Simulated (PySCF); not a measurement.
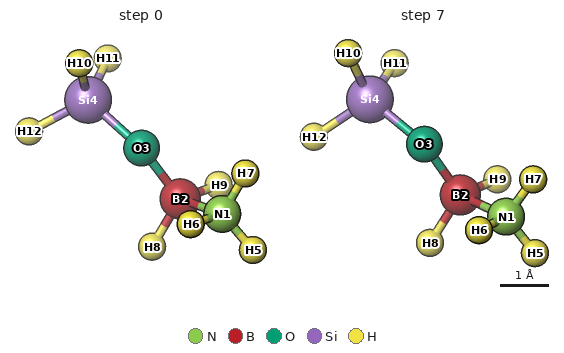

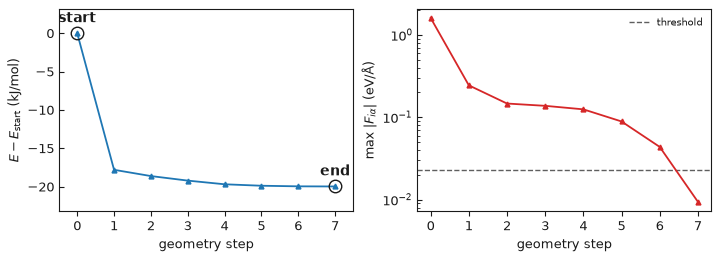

First and last geometry of a relaxation of BSiNH8O, with the history of the run. A ball-and-stick model, seen from a free direction.

The start comes from GFN2-xTB.

The calculation used PBE0-D3(BJ)/def2-SVP geometry optimisation, gas phase in PySCF. 

Question: Did the run converge, and what did it change?

Answer: It converged. H10 moves most after the best rigid fit: 0.40 Å. Largest moves by element: H 0.40 Å, O 0.29 Å, B 0.14 Å, N 0.09 Å, Si 0.02 Å. Near-neighbour distances that change, for instance: O3–Si4 1.584 → 1.644 Å, N1–B2 1.687 → 1.639 Å, B2–H8 1.195 → 1.233 Å, Si4–H11 1.470 → 1.499 Å. Bond angles that change, for instance: B2–O3–Si4 145.4° → 129.1°, O3–Si4–H10 102.0° → 108.0°, B2–N1–H6 106.7° → 109.7°. The energy falls by 20.0 kJ/mol in 7 geometry steps. The largest force component goes from 1.6 to 0.0094 eV/Å. The run took of the order of 23 core-seconds on a shared host.
